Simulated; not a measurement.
# Calculations on CH₁₀BNOSi₂

## 1. Relaxation

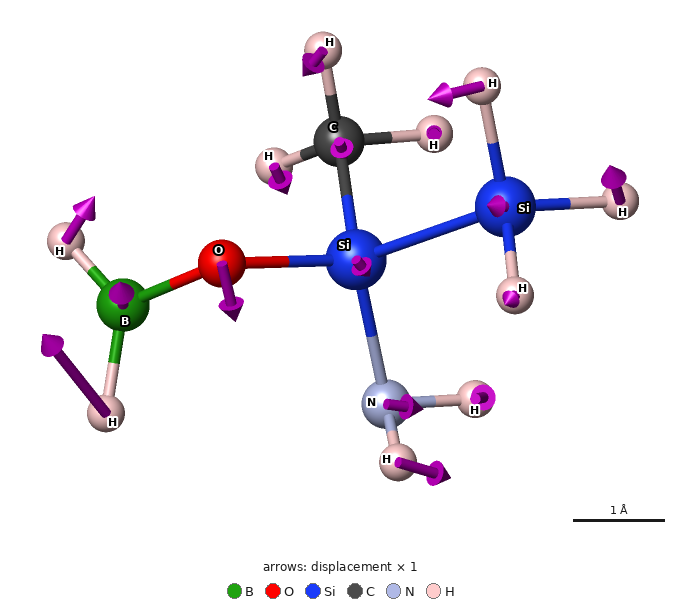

A relaxation of CH$_{10}$BNOSi$_{2}$. The starting structure is drawn; purple arrows show the displacements, at their true length. The two geometries are superimposed by the best rigid fit.

Style: ball-and-stick. Shown at a tilt.

The run was meant to prepare an end point of a later path (torsion) calculation, from a guessed geometry; whether the relaxed structure still is that end point isn't judged here.

Computed with RKS BLYP-D4/cc-pVDZ. (no spin polarisation; force threshold 0.015 eV/Å; at most 40 steps)

> Which element moves most?

Hydrogen: up to 1.56 Å, against 0.77 Å for oxygen.

> What happened in the run?

An H atom moves most after the best rigid fit: 1.56 Å. Largest moves by element: H 1.56 Å, O 0.77 Å, N 0.51 Å, B 0.47 Å, C 0.34 Å, Si 0.32 Å. Among the contacts that change: Si–Si 2.245 → 2.373 Å, B–O 1.483 → 1.359 Å, B–H 1.119 → 1.221 Å, C–H 1.197 → 1.110 Å. Bond angles that change, for instance: B–O–Si 108.0° → 132.3°, Si–N–H 105.1° → 116.7°, Si–N–H 107.2° → 115.4°. Among other motions, groups turn about B–O by about 90°, O–Si by about 70°. The energy falls by 1.290 eV in 21 accepted moves (22 points after the start). Largest force component: 4.2 eV/Å at the start, 0.0097 eV/Å at the end. The line search rejected the trial step at point 11 of the run, counted from 0. The run took 98 s on 2 threads of Arm Neoverse V1, with other jobs on the host, peak memory 0.22 GiB.

## 2. Relaxation

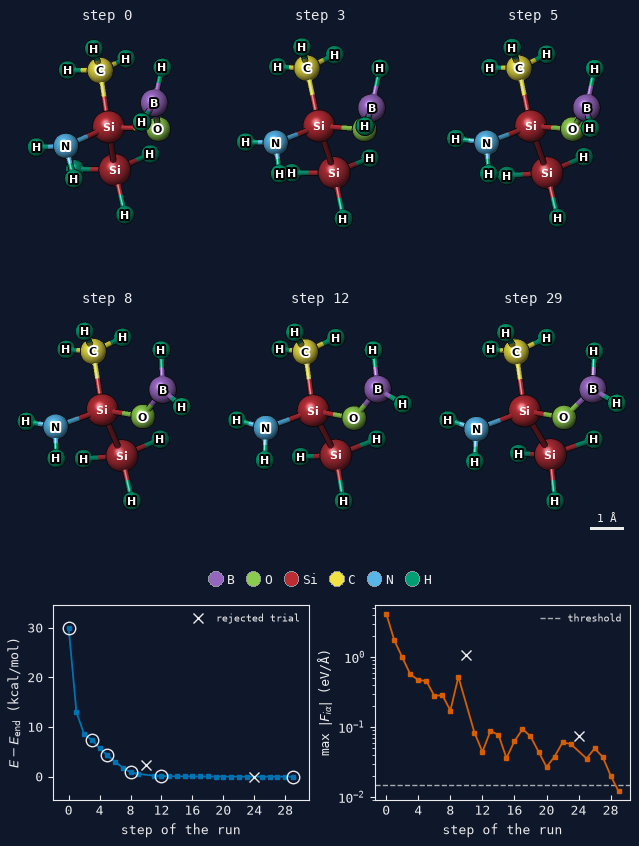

Frames of a relaxation of CH10BNOSi2, marked on the history of the run. A ball-and-stick model, seen from a free direction.

The run was meant to prepare an end point of a later path (torsion) calculation, from a guessed geometry; whether the relaxed structure still is that end point isn't judged here.

These are results of RKS BLYP-D4/cc-pVDZ, not measurements. (no spin polarisation; force threshold 0.015 eV/Å; at most 40 steps)

**What happens along the run?**

Over 27 accepted moves (29 points after the start) the energy falls by 29.9 kcal/mol. The largest force component goes from 4.2 to 0.012 eV/Å. The line search rejected the trial steps at points 10, 24 of the run, counted from 0. The largest move after the best rigid fit is that of an H atom, 1.56 Å. By element the largest moves are H 1.56 Å, O 0.78 Å, N 0.51 Å, B 0.47 Å, C 0.34 Å, Si 0.32 Å. Some distances before and after: Si–Si 2.245 → 2.374 Å, B–O 1.483 → 1.360 Å, B–H 1.119 → 1.221 Å, C–H 1.197 → 1.110 Å. Among the angles between lasting bonds that change: B–O–Si 108.0° → 132.2°, Si–N–H 105.1° → 116.7°, Si–N–H 107.2° → 115.5°. Among other motions, groups turn about B–O by about 90°, O–Si by about 70°. The run took 2.1 min on 2 threads of Arm Neoverse V1, with other jobs on the host, peak memory 0.21 GiB. From step 0 to 3: an H atom moves most (0.38 Å), energy −22.5 kcal/mol. From step 3 to 5: an H atom moves most (0.39 Å), energy −3.13 kcal/mol. From step 5 to 8: an H atom moves most (0.58 Å), energy −3.43 kcal/mol. From step 8 to 12: an H atom moves most (0.34 Å), energy −0.75 kcal/mol. From step 12 to 29: an H atom moves most (0.38 Å), energy −0.10 kcal/mol.

```
step  E − E(0), kcal/mol  largest force component, eV/Å      note
   0                0.00                         4.2009          
   1              -16.88                         1.7478          
   2              -21.35                         0.9928          
   3              -22.46                         0.5699          
   4              -24.16                         0.4721          
   5              -25.59                         0.4576          
   6              -26.94                         0.2800          
   7              -28.05                         0.2874          
   8              -29.02                         0.1729          
   9              -29.32                         0.5236          
  10              -27.50                         1.0613  rejected
  11              -29.68                         0.0839          
  12              -29.77                         0.0444          
  13              -29.79                         0.0882          
  14              -29.81                         0.0780          
  15              -29.82                         0.0362          
  16              -29.83                         0.0630          
  17              -29.84                         0.0938          
  18              -29.84                         0.0742          
  19              -29.85                         0.0447          
  20              -29.85                         0.0270          
  21              -29.86                         0.0379          
  22              -29.86                         0.0605          
  23              -29.86                         0.0578          
  24              -29.86                         0.0740  rejected
  25              -29.87                         0.0356          
  26              -29.87                         0.0497          
  27              -29.87                         0.0377          
  28              -29.87                         0.0203          
  29              -29.87                         0.0121
```

## 3. Path

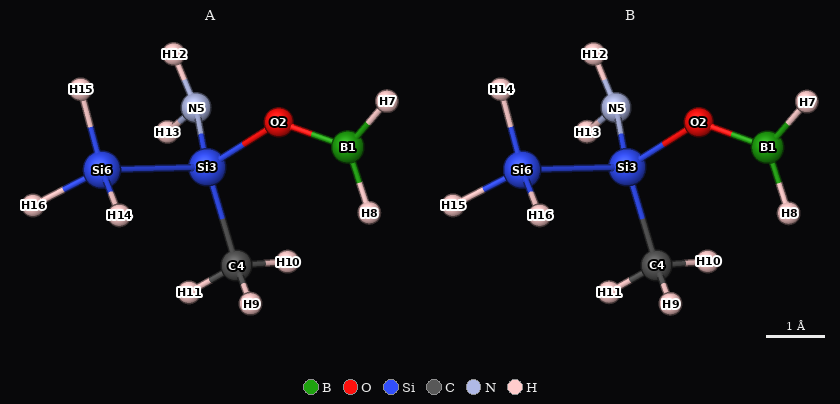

The two relaxed end points of a path for CH$_{10}$BNOSi$_{2}$. The picture is a ball-and-stick view, seen from a free direction.

All numbers below come from an electronic-structure code, RKS BLYP-D4/cc-pVDZ.

Set-up: 7 movable images; climbing image; force threshold 0.03 eV/Å; iteration limit 60.

Start:
```xyz
16

B     2.2447   -0.4779   -1.2702
O     1.2212    0.3682   -0.9791
Si   -0.3018    0.1295   -0.1794
C    -0.6542   -1.6901    0.1891
N    -1.4869    0.6791   -1.3619
Si   -0.1023    1.4624    1.7741
H     3.1999   -0.0172   -1.8682
H     2.2063   -1.6518   -0.9368
H     0.1298   -2.1196    0.8439
H    -0.6865   -2.2792   -0.7499
H    -1.6292   -1.7966    0.7088
H    -1.4957    1.6840   -1.5747
H    -2.4540    0.3778   -1.1904
H     1.0277    1.0065    2.6626
H     0.1376    2.9030    1.3998
H    -1.3794    1.3991    2.5765
```

End:
```xyz
16

B     2.2732   -0.6339   -1.1387
O     1.2953    0.2826   -0.9098
Si   -0.2826    0.1509   -0.1967
C    -0.7844   -1.6400    0.1372
N    -1.3578    0.7880   -1.4388
Si   -0.0937    1.4605    1.7739
H     3.2909   -0.2438   -1.6806
H     2.1335   -1.8003   -0.8071
H    -0.0736   -2.1274    0.8336
H    -0.8031   -2.2214   -0.8070
H    -1.7939   -1.6782    0.5972
H    -1.2794    1.7911   -1.6463
H    -2.3528    0.5610   -1.3210
H     0.2703    2.8811    1.4246
H    -1.4144    1.4872    2.5044
H     0.9495    0.9199    2.7191
```

Predict the minimum-energy path and its barrier.

Answer. The barrier is about 4.76 kJ/mol in both directions, with image 4 at the top; the ends have the same energy. The motion is a rotation about the Si3–Si6 bond by about 120°. No bond forms or breaks between the ends. The band is converged.

Energies of the converged images:

```
image  path (Å)  E (kJ/mol)
    0      0.00        0.00
    1      0.62        0.79
    2      1.25        2.38
    3      1.87        4.10
    4      2.49        4.76
    5      3.10        4.02
    6      3.71        2.31
    7      4.32        0.68
    8      4.93        0.01
```

The geometry at the top of the path:

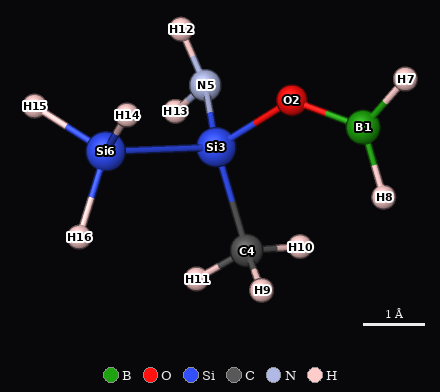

Cost: 10 min on 2 threads of Arm Neoverse V1 (shared host), peak memory 0.22 GiB.
